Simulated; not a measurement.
| atom | x (Å) | y (Å) | z (Å) |
| --- | --- | --- | --- |
| C | -0.1050 | -0.0211 | -1.0200 |
| B | 0.3194 | 1.5184 | -0.7741 |
| In | 2.6499 | 1.2197 | 0.5788 |
| N | 0.3761 | 1.8348 | 0.7683 |
| H | -0.0477 | -0.2962 | -2.0860 |
| H | -1.1455 | -0.2049 | -0.6929 |
| H | 0.5197 | -0.7574 | -0.4716 |
| H | -0.2880 | 2.3635 | -1.4172 |
| H | 1.5524 | 1.6623 | -1.2044 |
| H | -0.2604 | 1.2661 | 1.3263 |
| H | 0.1881 | 2.8102 | 1.0001 |

Geometry: B3LYP-D3(BJ)/def2-SVP; core potentials replace the inner electrons of In.

The calculation used an electronic-structure code, isolated molecule in a Gaussian basis; Kohn-Sham density functional theory, functional PBE0.

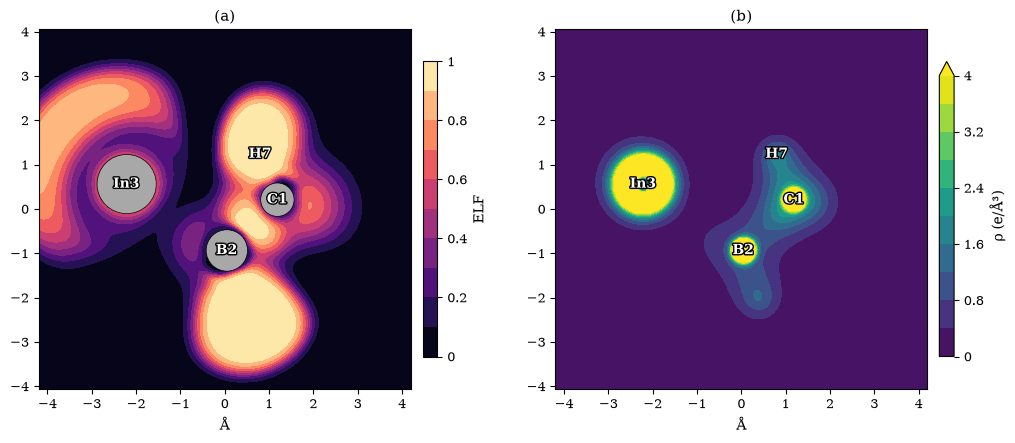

CH₇BInN. (a) electron localisation function; (b) electron density on the plane of atoms C1, B2 and In3. Grey discs cover the atomic cores in the ELF map.

Q: What does the map show?

A: The plane passes through C, B, In and H nuclei. C–B (1.62 Å): the density is about 1.3 e/Å³ at the midpoint; the ELF peaks at about 1 between the atoms; a covalent bond. In–B (2.71 Å): ρ is about 0.23 e/Å³ halfway; the ELF is about 0.15 at the midpoint. C–H (1.11 Å): ρ at the midpoint is about 1.8 e/Å³; the ELF climbs to about 1 towards the hydrogen, as it does in any bond to H: a covalent bond by its length.

The run behind this (11 atoms in its input) took 7.5 s on 2 threads of Arm Neoverse V2. The command was `dft run input.yaml --threads 2 --pin off --max-ram 4350MiB --events-out events.jsonl --progress --plain --runs-dir runs`. The host was shared, and the program was a development build.
